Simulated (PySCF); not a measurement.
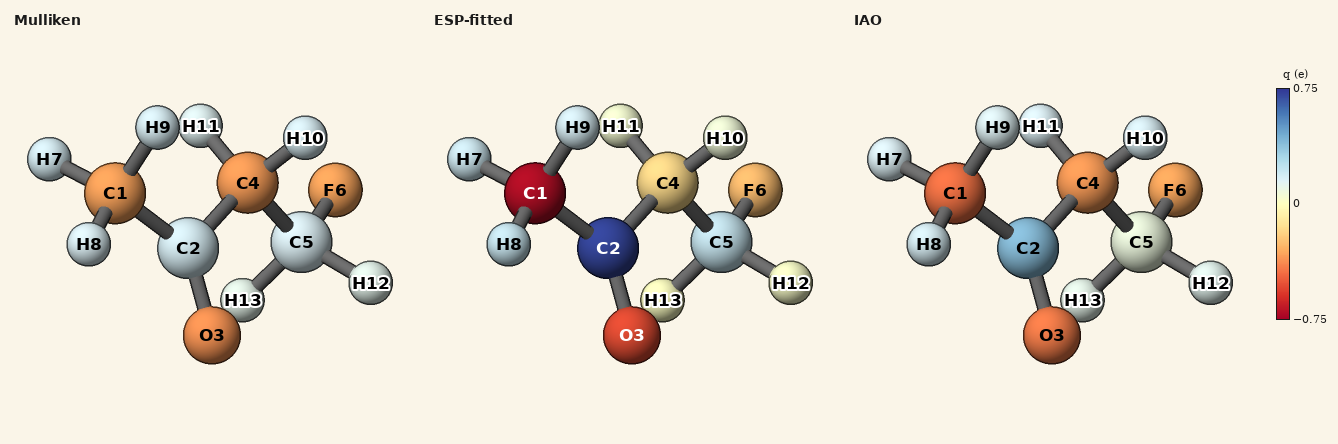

Atomic charges of one calculation by 3 schemes, on one colour scale. Geometry: a distorted geometry made from a computed GFN2-xTB structure, not a minimum. Computed with PBE0/pcSseg-1 (PySCF 2.14.0).

Question. On which atom do the schemes disagree most?

Answer. On C2 (from 0.17 to 0.71 e).

List the charges (e), one line for each set of equivalent atoms.

```json
{"atom": "C1", "Mulliken": "−0.32", "ESP-fitted": "−0.70", "IAO": "−0.43"}
{"atom": "C2", "Mulliken": "0.17", "ESP-fitted": "0.71", "IAO": "0.39"}
{"atom": "O3", "Mulliken": "−0.36", "ESP-fitted": "−0.53", "IAO": "−0.41"}
{"atom": "C4", "Mulliken": "−0.33", "ESP-fitted": "−0.16", "IAO": "−0.33"}
{"atom": "C5", "Mulliken": "0.15", "ESP-fitted": "0.22", "IAO": "0.08"}
{"atom": "F6", "Mulliken": "−0.31", "ESP-fitted": "−0.25", "IAO": "−0.31"}
{"atom": "H7", "Mulliken": "0.17", "ESP-fitted": "0.19", "IAO": "0.15"}
{"atom": "H8", "Mulliken": "0.15", "ESP-fitted": "0.21", "IAO": "0.17"}
{"atom": "H9", "Mulliken": "0.16", "ESP-fitted": "0.17", "IAO": "0.15"}
{"atom": "H10", "Mulliken": "0.16", "ESP-fitted": "0.07", "IAO": "0.16"}
{"atom": "H11", "Mulliken": "0.14", "ESP-fitted": "0.05", "IAO": "0.15"}
{"atom": "H12", "Mulliken": "0.12", "ESP-fitted": "0.03", "IAO": "0.12"}
{"atom": "H13", "Mulliken": "0.11", "ESP-fitted": "0.01", "IAO": "0.11"}
```

Run time: the PBE0/pcSseg-1 NMR shielding run behind this (13 atoms in its input) took 14 s (wall time) on one thread of Arm Neoverse V2, with a peak memory of 0.64 GiB. The host was shared with other jobs, which can slow a run.
